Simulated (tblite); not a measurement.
**C4H6SSi: molecular dynamics (part 1 of 2)**

The run: molecular dynamics of C4H6SSi, SMILES [SiH3]c1cccs1. Method and program: GFN2-xTB Langevin dynamics, gas phase (tblite 0.8.0).

It belongs to a series of runs on one base structure; here: H on Si replaced by 2-thienyl.

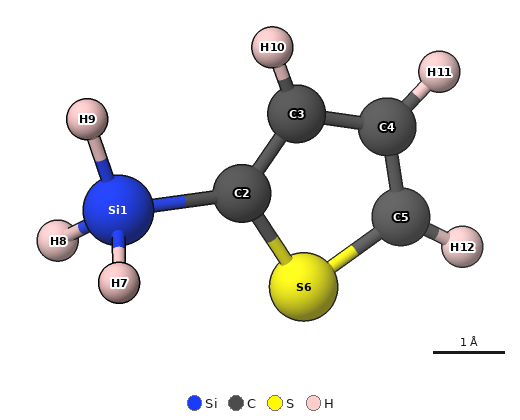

Fig. 1: The structure as given in the input (ball-and-stick view, seen at a tilt; atoms are numbered from 1 in the order of the input).

## Input file
```
{"job": {"kind": "md", "xc": "GFN2-xTB", "basis": "xTB", "temperature": 400, "steps": 2000, "every": 50}, "charge": 0, "multiplicity": 1}
Si     2.228196    -0.006321    -0.254954
C      0.357148    -0.054668    -0.159630
C     -0.467893     0.361673     0.844168
C     -1.839706     0.172081     0.574530
C     -2.052270    -0.390594    -0.642258
S     -0.580587    -0.696588    -1.473087
H      2.628183     0.809859    -1.403252
H      2.733490    -1.371811    -0.411682
H      2.704273     0.584724     0.995762
H     -0.097547     0.794482     1.756946
H     -2.628198     0.443323     1.253950
H     -2.983890    -0.646846    -1.106520
```

The first line tells a small driver script what to run in tblite; the rest is the geometry in Å.

Machine: 1 CPU thread, shared host.

Command:
```bash
OMP_NUM_THREADS=1 python <driver script> task.json out
```

## What the program printed
```
t/fs     T/K      E/eV
    0.0   348.7   -450.91097
   25.0   396.2   -450.48289
   50.0   407.5   -450.15196
   75.0   576.7   -450.37918
  100.0   387.3   -450.15529
  125.0   528.5   -450.34806
  150.0   699.1   -450.35874
  175.0   395.6   -449.93470
  200.0   502.2   -450.32228
  225.0   634.7   -450.15509
  250.0   643.8   -450.26084
  275.0   621.4   -450.07084
  300.0   959.4   -450.34323
  325.0   603.0   -449.23811
  350.0   982.8   -449.95512
  375.0   765.8   -449.91335
  400.0   747.0   -450.02416
  425.0   554.1   -449.64363
  450.0   752.4   -449.48601
  475.0   626.1   -449.51489
  500.0   889.0   -449.58408
  525.0   903.4   -449.55260
  550.0   790.8   -449.52870
  575.0   804.1   -450.13837
  600.0   821.8   -450.04635
  625.0   836.4   -449.91675
  650.0   530.9   -449.76108
  675.0   618.7   -450.15411
  700.0   484.4   -449.90098
  725.0   556.2   -450.21403
  750.0   587.1   -450.44427
  775.0   405.1   -450.25656
  800.0   350.3   -450.27969
  825.0   371.1   -450.27428
  850.0   362.5   -450.31429
  875.0   317.2   -450.48842
  900.0   294.2   -450.50663
  925.0   437.1   -450.39954
  950.0   385.7   -450.11416
  975.0   391.5   -450.29552
 1000.0   532.8   -450.50003
```

## Trajectory as extended XYZ (Å, eV, eV/Å), 38 of the 41 frames kept, from step=0 to step=40
```
12
Properties=species:S:1:pos:R:3:forces:R:3 step=0 time_fs=0.0 energy=-450.91097 temperature=348.7
Si    2.2282   -0.0063   -0.2550   -0.0063   0.0003   0.0035
C     0.3571   -0.0547   -0.1596   -0.0006   0.0030  -0.0020
C    -0.4679    0.3617    0.8442    0.0033  -0.0028   0.0000
C    -1.8397    0.1721    0.5745    0.0017   0.0068   0.0019
C    -2.0523   -0.3906   -0.6423   -0.0026   0.0000   0.0042
S    -0.5806   -0.6966   -1.4731    0.0041  -0.0015  -0.0012
H     2.6282    0.8099   -1.4033    0.0001  -0.0064   0.0035
H     2.7335   -1.3718   -0.4117    0.0016   0.0050  -0.0036
H     2.7043    0.5847    0.9958   -0.0011  -0.0005  -0.0026
H    -0.0975    0.7945    1.7569    0.0046   0.0000   0.0001
H    -2.6282    0.4433    1.2539   -0.0050  -0.0012   0.0025
H    -2.9839   -0.6468   -1.1065    0.0002  -0.0028  -0.0064
12
Properties=species:S:1:pos:R:3:forces:R:3 step=1 time_fs=25.0 energy=-450.48289 temperature=396.2
Si    2.1919   -0.0187   -0.2794    1.0715  -0.1200   1.9818
C     0.3481   -0.0318   -0.0644   -0.0069  -0.0752  -1.4170
C    -0.5221    0.3902    0.8740    0.4733  -0.1131   0.3504
C    -1.8668    0.1227    0.5846   -0.3570   0.2300   0.4189
C    -2.0012   -0.3793   -0.6598   -2.2014  -1.4813  -1.0383
S    -0.5324   -0.6684   -1.4926    0.2528   0.4891   1.1798
H     2.4848    0.2820   -1.6276    0.2553   0.5840  -1.0142
H     2.6370   -1.4194   -0.1444   -0.0317   0.0444   0.1484
H     2.9956    0.7961    0.8214   -0.9366  -0.6165  -1.1010
H    -0.1639    0.8269    1.7821   -0.0372   0.1041   0.2999
H    -2.6445    0.2963    1.3237    0.0444  -0.0140  -0.5215
H    -2.9500   -0.8223   -1.1250    1.4734   0.9683   0.7127
12
Properties=species:S:1:pos:R:3:forces:R:3 step=2 time_fs=50.0 energy=-450.15196 temperature=407.5
Si    2.2191   -0.1448   -0.2771   -0.9286  -1.5496  -1.4845
C     0.2999    0.1663   -0.1573    2.0831  -1.6521  -0.5418
C    -0.5185    0.3594    0.9019    0.4773   0.9143   0.4010
C    -1.8875    0.1708    0.5546    0.6619  -0.0783   0.2329
C    -2.0607   -0.4155   -0.6632    1.9983   0.7932   0.8229
S    -0.5117   -0.6296   -1.4518   -0.9523   0.2939  -0.1286
H     2.7957    0.0956   -1.7212   -0.6479  -0.3182   1.2843
H     2.5376   -1.5887    0.2311   -0.2647   1.2217  -0.4985
H     2.6342    0.8656    0.5730    0.9663   1.3243   1.2572
H    -0.0388    0.7695    1.8281   -1.1340  -0.3711  -0.8343
H    -2.6193    0.5112    1.2459   -0.7067  -0.1620   0.0872
H    -2.8782   -0.5118   -1.2805   -1.5528  -0.4163  -0.5978
12
Properties=species:S:1:pos:R:3:forces:R:3 step=3 time_fs=75.0 energy=-450.37918 temperature=576.7
Si    2.2216   -0.2054   -0.2135    1.2847   1.2544  -1.1481
C     0.3815    0.0333   -0.1621   -0.5854   0.0735  -0.6319
C    -0.4299    0.4896    0.8217   -1.8103  -0.9500  -1.0283
C    -1.8384    0.2262    0.5547    0.6582   0.5882   1.4406
C    -2.0379   -0.3013   -0.6710   -0.9064  -0.8522   0.5811
S    -0.6121   -0.6142   -1.4842    1.9045   0.0801  -0.3912
H     2.6017   -0.2263   -1.7243   -0.2320   0.2356   1.1865
H     2.4526   -1.5256    0.2317    0.2162  -1.1440   0.4944
H     3.1388    0.7169    0.6390   -0.9587  -0.5425  -0.7295
H    -0.0568    0.8607    1.7261    0.2147   0.5176   0.9028
H    -2.6178    0.3719    1.3236    0.5514   0.0779  -0.7388
H    -2.8685   -0.8769   -1.0484   -0.3370   0.6615   0.0622
12
Properties=species:S:1:pos:R:3:forces:R:3 step=4 time_fs=100.0 energy=-450.15529 temperature=387.3
Si    2.1972   -0.2930   -0.1860    0.5643  -0.1003   3.2392
C     0.3745   -0.0526   -0.2342   -0.2290  -0.0763  -0.2255
C    -0.3566    0.4216    0.7968   -2.5693  -0.9566  -1.6114
C    -1.7921    0.3284    0.6202    2.4847  -0.2391  -0.6971
C    -2.0627   -0.2873   -0.5473   -1.6138   1.0121  -2.1573
S    -0.6213   -0.5616   -1.5536   -1.2953  -0.3602   1.0121
H     2.6510   -0.4024   -1.4647    0.9873  -0.2443  -2.5766
H     2.6681   -1.5019    0.6600   -0.5039   0.7792  -0.6346
H     2.7164    0.9114    0.5287   -0.0849  -0.3346  -0.2494
H     0.0388    0.9697    1.5415    1.3020   1.1999   2.4826
H    -2.4592    0.7555    1.3035   -0.8078   0.1285   0.6180
H    -3.0841   -0.1711   -1.0664    1.7658  -0.8084   0.8001
12
Properties=species:S:1:pos:R:3:forces:R:3 step=5 time_fs=125.0 energy=-450.34806 temperature=528.5
Si    2.2277   -0.3712   -0.1912   -0.0884   0.4769  -2.1684
C     0.3589   -0.0565   -0.2356    1.1420  -0.5763   0.9095
C    -0.3457    0.3742    0.8478   -0.5531   1.0789   1.1592
C    -1.7287    0.4448    0.5590   -0.4556   0.4573   2.0961
C    -2.0469   -0.0470   -0.6397    0.2478  -0.4927  -0.1606
S    -0.6775   -0.5938   -1.5061   -0.0049   0.1594  -0.2467
H     2.6163   -0.4045   -1.7262   -0.2877  -0.2294   1.3259
H     2.6681   -1.5486    0.5292   -0.0569  -0.1381   0.1087
H     2.8337    0.8766    0.2351    0.1265   0.1181   0.3591
H    -0.0033    0.7065    1.8746    0.0566  -0.4561  -1.6629
H    -2.5407    0.7698    1.2542    1.0375  -0.2102  -0.5271
H    -3.0387   -0.3102   -0.8042   -1.1637  -0.1879  -1.1926
12
Properties=species:S:1:pos:R:3:forces:R:3 step=6 time_fs=150.0 energy=-450.35874 temperature=699.1
Si    2.2498   -0.4131   -0.2989    0.2864  -1.5628  -0.1118
C     0.3637   -0.1838   -0.1770    0.5349   1.1102   1.6446
C    -0.3655    0.3995    0.8506    0.5493   0.4247   0.9288
C    -1.7856    0.4539    0.6020    1.5111   1.2209   1.7145
C    -2.0616    0.0590   -0.6362   -0.0383  -0.2734  -0.9900
S    -0.6847   -0.5633   -1.4403   -0.3967  -0.4805  -1.4867
H     2.8143   -0.6030   -1.6896   -0.5578   0.3921   0.6171
H     2.5637   -1.7488    0.3480   -0.3465   0.4033  -0.2930
H     3.1150    0.4211    0.5147   -0.2030   0.5683  -0.0377
H     0.1366    0.9012    1.7547   -0.9045  -1.1250  -1.3717
H    -2.4895    0.9102    1.3025    0.3449  -0.2770  -0.3790
H    -2.9220    0.2635   -1.2106   -0.7799  -0.4009  -0.2351
12
Properties=species:S:1:pos:R:3:forces:R:3 step=8 time_fs=200.0 energy=-450.32228 temperature=502.2
Si    2.1334   -0.5668   -0.3315    2.4192  -0.9133  -1.4638
C     0.3633   -0.1733   -0.0999    0.3341   0.0731  -1.1047
C    -0.2976    0.3581    0.9263   -2.3222  -0.2929   0.1350
C    -1.7519    0.4306    0.6875    3.3942  -0.2578  -1.1995
C    -2.0549    0.0993   -0.5864    0.8743  -0.0385  -0.1742
S    -0.6148   -0.3968   -1.5065   -1.4893   0.1064   0.5157
H     2.6301   -0.0603   -1.7495   -0.5348  -0.2088   1.3484
H     2.3803   -2.0454   -0.4543   -0.4482   0.3870  -0.0113
H     3.1408   -0.2906    0.7099   -0.4543   0.4510  -0.0329
H     0.2423    0.5788    1.8094   -0.1630   0.2479   0.7871
H    -2.3598    0.8248    1.4058   -1.5553   0.6693   1.3822
H    -3.0103    0.1874   -1.0549   -0.0547  -0.2234  -0.1820
12
Properties=species:S:1:pos:R:3:forces:R:3 step=9 time_fs=225.0 energy=-450.15509 temperature=634.7
Si    2.2547   -0.5893   -0.3976   -2.8570  -1.2371   0.5118
C     0.3274   -0.1974   -0.1234    2.1058  -0.5837   0.0359
C    -0.3214    0.1784    1.0194   -0.4859   0.7550   1.0366
C    -1.7040    0.4364    0.7216   -0.1028  -0.4713  -0.2382
C    -2.0237    0.1432   -0.5759    0.5013   0.3678   1.1636
S    -0.7024   -0.3297   -1.5036    0.6836  -0.2133  -0.0959
H     2.7075    0.2573   -1.4138    0.6113   0.7622  -1.2180
H     2.2969   -2.0602   -0.8274    0.2226   1.0115   0.4957
H     2.5566    0.0258    0.8536    0.8512  -0.1107   0.8190
H     0.1464    0.3484    2.0879   -0.8938  -0.4322  -2.4518
H    -2.5386    0.7506    1.3368    0.5968  -0.0069   0.4244
H    -2.9535    0.2149   -1.0343   -1.2331   0.1587  -0.4830
12
Properties=species:S:1:pos:R:3:forces:R:3 step=10 time_fs=250.0 energy=-450.26084 temperature=643.8
Si    2.2594   -0.4984   -0.3632    0.9661   0.9435  -0.4279
C     0.4263   -0.1925   -0.1790   -0.8682  -0.1669  -0.5538
C    -0.3151   -0.0141    0.9182   -1.5141   1.0696   2.2347
C    -1.7294    0.2464    0.7591    0.1354  -0.3386  -0.0102
C    -2.0920    0.2096   -0.5455   -1.2142  -0.1868  -0.5288
S    -0.7238   -0.2778   -1.5095   -0.1511   0.5715  -0.7556
H     2.7042    0.4490   -1.5296   -0.3458  -0.9566   0.8977
H     2.2642   -1.9402   -0.4602    0.2146  -0.4728  -0.3877
H     3.2379   -0.2542    0.7678   -0.7475   0.1388  -0.4210
H     0.0563    0.1035    1.9310    0.3558  -0.1959  -0.2219
H    -2.4825    0.3797    1.5527    0.8879   0.0978  -0.3758
H    -3.1599    0.3927   -0.9636    2.2811  -0.5036   0.5505
12
Properties=species:S:1:pos:R:3:forces:R:3 step=11 time_fs=275.0 energy=-450.07084 temperature=621.4
Si    2.2043   -0.3857   -0.3659    1.7820  -0.2678  -1.1986
C     0.4001   -0.2694   -0.1818   -1.8371  -0.2158   0.2729
C    -0.3154   -0.1388    0.9794   -1.8200   0.3793  -3.0341
C    -1.7087    0.0813    0.8311    1.0336  -0.0706  -2.8271
C    -2.0084    0.1020   -0.4980   -0.4003  -0.1573  -0.0925
S    -0.6958   -0.2008   -1.5679    0.0234   0.2517   0.9976
H     2.5958    0.3185   -1.6525   -0.2182   0.0341   0.7610
H     2.7979   -1.7344   -0.7682   -0.4669   0.5582   0.6905
H     2.5762    0.2775    0.8996    0.3815  -0.2535  -0.2536
H    -0.1463   -0.2252    1.9437    2.3426  -0.3786   4.0017
H    -2.4743    0.3143    1.4955   -0.4995   0.0521   1.3063
H    -3.0057    0.2378   -0.8376   -0.3210   0.0682  -0.6241
12
Properties=species:S:1:pos:R:3:forces:R:3 step=12 time_fs=300.0 energy=-450.34323 temperature=959.4
Si    2.2098   -0.2479   -0.4498   -1.0754   0.9124   0.5835
C     0.3287   -0.4402   -0.1886    2.0324   0.3888   1.6087
C    -0.3114   -0.2890    1.0250   -0.9896  -0.0683  -0.0658
C    -1.6928   -0.0433    0.8132   -0.1194  -0.2181  -1.5362
C    -2.0714   -0.0225   -0.5350    2.3326   0.0986   2.5009
S    -0.6702   -0.1299   -1.4981   -0.6519  -0.3266  -1.2614
H     2.3096    0.7228   -1.5029    0.1101  -0.0136  -0.8930
H     2.9426   -1.4467   -0.3899    0.4887  -1.1288  -0.2889
H     2.7798    0.5834    0.5926    0.0278   0.0977   0.6380
H     0.0815   -0.3612    2.0591   -0.0128  -0.0282  -1.2150
H    -2.3942    0.1122    1.5902   -0.4327  -0.0180   0.5040
H    -2.9489    0.2504   -0.9887   -1.7099   0.3040  -0.5746
12
Properties=species:S:1:pos:R:3:forces:R:3 step=13 time_fs=325.0 energy=-449.23811 temperature=603.0
Si    2.2435   -0.1257   -0.4714   -0.0873  -0.8464   0.0216
C     0.3670   -0.3305   -0.1048   -0.1232   0.1556  -1.0308
C    -0.3913   -0.5075    1.0415    3.4436  -0.6330   0.3142
C    -1.7655   -0.2694    0.8772   -0.7882   0.0831  -0.5569
C    -2.0335    0.1428   -0.4705   -1.5732  -1.6773   0.8452
S    -0.6787   -0.1182   -1.5514   -0.1909   0.8745   2.2759
H     2.5497    0.3714   -1.9071   -0.3327   0.0484   1.3148
H     2.6010   -1.5648   -0.6148    0.2251   0.2552   0.1420
H     2.9368    0.4369    0.7853   -0.5381  -0.1803  -1.1012
H     0.4053   -0.9177    1.9133   -2.9214   1.3059  -1.5530
H    -2.4472   -0.4415    1.8013    0.8222   0.6997  -2.1379
H    -3.0686    0.2381   -1.0139    2.0643  -0.0853   1.4662
12
Properties=species:S:1:pos:R:3:forces:R:3 step=14 time_fs=350.0 energy=-449.95512 temperature=982.8
Si    2.2482   -0.1044   -0.4488    1.0321  -1.1236  -0.0134
C     0.4505   -0.2448   -0.0812   -2.1129  -0.6070  -1.6850
C    -0.3773   -0.5786    0.9302    2.3063  -0.3501   3.0853
C    -1.7511   -0.4654    0.7616   -0.6782   1.2039  -1.0559
C    -2.0700   -0.0039   -0.5488   -1.6378  -0.9301   3.3662
S    -0.7070   -0.0396   -1.4597    2.3436   0.9065  -1.5588
H     2.1257    0.5525   -1.7111    0.3004   0.4317  -0.7321
H     3.0429   -1.4331   -0.6983   -0.7261   1.0495   0.4061
H     2.8321    0.7478    0.5855    0.0899  -0.1194   0.0445
H     0.2076   -0.7965    1.9328   -1.7028   0.2674  -1.6272
H    -2.3760   -0.5174    1.6391   -0.3779  -0.0646  -0.4202
H    -3.0694    0.3433   -0.8937    1.1634  -0.6641   0.1905
12
Properties=species:S:1:pos:R:3:forces:R:3 step=15 time_fs=375.0 energy=-449.91335 temperature=765.8
Si    2.2108   -0.0726   -0.5003   -1.0273   0.4466  -0.3193
C     0.3679   -0.3778   -0.1055    0.1366   1.2077  -0.6541
C    -0.4039   -0.5964    1.0133    0.9471   0.4196  -1.7502
C    -1.7713   -0.5178    0.8251    1.6685   0.6572  -4.4930
C    -2.0518   -0.2462   -0.5397    2.6132   0.0798   3.0437
S    -0.6221    0.1336   -1.4730   -1.3771  -1.0714   1.2466
H     2.3799    0.8245   -1.7221   -0.1189  -0.7326   0.8384
H     2.7732   -1.3773   -0.4534    0.4596  -0.9787  -0.5636
H     2.7720    0.4371    0.7027    0.3927   0.8265   0.7242
H     0.0703   -0.8805    1.8765    0.8208  -0.5038   1.9070
H    -2.4662   -0.8038    1.4965   -1.9787  -0.5782   1.8149
H    -3.0207   -0.4191   -0.7535   -2.5365   0.2273  -1.7946
12
Properties=species:S:1:pos:R:3:forces:R:3 step=16 time_fs=400.0 energy=-450.02416 temperature=747.0
Si    2.2254   -0.1011   -0.4173    1.2063   0.7086  -1.8650
C     0.3898   -0.2535   -0.2353   -0.5654  -0.7954   2.9614
C    -0.3127   -0.6195    0.9619    0.9501   0.5005  -3.1842
C    -1.6644   -0.6383    0.7334   -2.9761   0.6939   0.8014
C    -2.0854   -0.2353   -0.5403    0.1710  -0.1296   2.1609
S    -0.7146    0.1381   -1.4220    0.0624   0.6673  -2.4587
H     2.4287    0.7635   -1.6513   -0.2845   0.3467   0.7640
H     2.8112   -1.2073   -1.2603   -0.1931  -0.2758   1.1288
H     2.9610    0.5513    0.7232   -0.5112  -0.6496  -0.4673
H     0.2242   -0.9103    1.7988    0.4582  -0.3784   1.3339
H    -2.4707   -0.7235    1.5283    1.2562  -0.3167  -0.9036
H    -3.0939    0.0695   -0.7836    0.4262  -0.3714  -0.2716
12
Properties=species:S:1:pos:R:3:forces:R:3 step=17 time_fs=425.0 energy=-449.64363 temperature=554.1
Si    2.3413   -0.1271   -0.4218   -1.4922  -2.5167   1.5535
C     0.4396   -0.2264   -0.2311   -2.7956  -1.6232   1.1729
C    -0.3318   -0.8473    0.8358    3.3324   0.9232   0.5837
C    -1.7173   -0.7089    0.7682   -2.0181   0.2512  -0.7394
C    -2.1279   -0.0664   -0.3827    1.9808  -0.7172  -0.7749
S    -0.7899    0.2395   -1.4811    0.8918  -0.0004   1.8196
H     2.4873    1.0884   -1.0570    0.6029   1.5194  -1.2725
H     2.7937   -1.5432   -0.6059   -0.0463   0.5488  -0.7537
H     2.7999   -0.0728    0.9476    0.2148   0.4757   0.5656
H     0.2734   -1.2457    1.7969   -1.5501   0.8556  -2.2828
H    -2.5999   -1.0268    1.4047    1.8076   0.1822  -0.2393
H    -3.0272    0.0211   -0.9266   -0.9281   0.1016   0.3674
12
Properties=species:S:1:pos:R:3:forces:R:3 step=18 time_fs=450.0 energy=-449.48601 temperature=752.4
Si    2.2238   -0.2445   -0.3083    3.7282   0.1143  -4.1602
C     0.4658   -0.3908   -0.4540   -5.5283   0.4253   2.5317
C    -0.2405   -0.7982    0.7418    2.2261  -1.1278  -0.7386
C    -1.6127   -0.7123    0.7682   -1.2819   1.4082  -2.6524
C    -2.1133   -0.0457   -0.3609    0.9381   0.3375  -0.2490
S    -0.7929    0.3905   -1.4429    0.2485  -0.5769   0.8378
H     3.0648    0.7226   -1.3728   -1.1395  -0.3653   1.5055
H     2.6368   -1.4026   -1.2012   -0.0271  -0.0216   0.7714
H     2.6945   -0.2648    1.0040    0.4627   0.1149   1.3549
H     0.2680   -1.3779    1.5583   -0.3029   0.7717  -0.9303
H    -2.2948   -1.1752    1.4173   -0.3291  -0.2240   1.0046
H    -3.0941    0.3629   -0.7020    1.0053  -0.8564   0.7246
12
Properties=species:S:1:pos:R:3:forces:R:3 step=19 time_fs=475.0 energy=-449.51489 temperature=626.1
Si    2.2496   -0.3709   -0.3744   -0.2338   0.6049   2.2794
C     0.3967   -0.2886   -0.4267   -1.5081  -2.1169   2.3507
C    -0.2421   -0.9795    0.6734   -0.8818   2.9040  -4.0540
C    -1.6248   -0.7874    0.6967   -0.7410   1.6609  -0.6621
C    -2.0778   -0.0194   -0.3761   -0.0607   0.3320   0.2416
S    -0.7897    0.5194   -1.3740    0.3884  -0.4730  -0.0615
H     2.4717    0.9707   -0.5948    0.8244   2.2221  -1.4890
H     2.8863   -1.4389   -1.0406    0.4122  -0.7047  -0.3623
H     2.6648    0.0091    1.1478   -0.3424  -1.2963  -0.9488
H     0.3274   -1.3404    1.4160    1.4918  -1.4602   2.1275
H    -2.2447   -0.8567    1.5737   -0.1002  -0.7669  -0.1178
H    -3.0402    0.4560   -0.6646    0.7512  -0.9059   0.6964
```

Cost: the tblite run behind this (12 atoms in its input) took 33 s of wall time on one thread (processor not recorded).
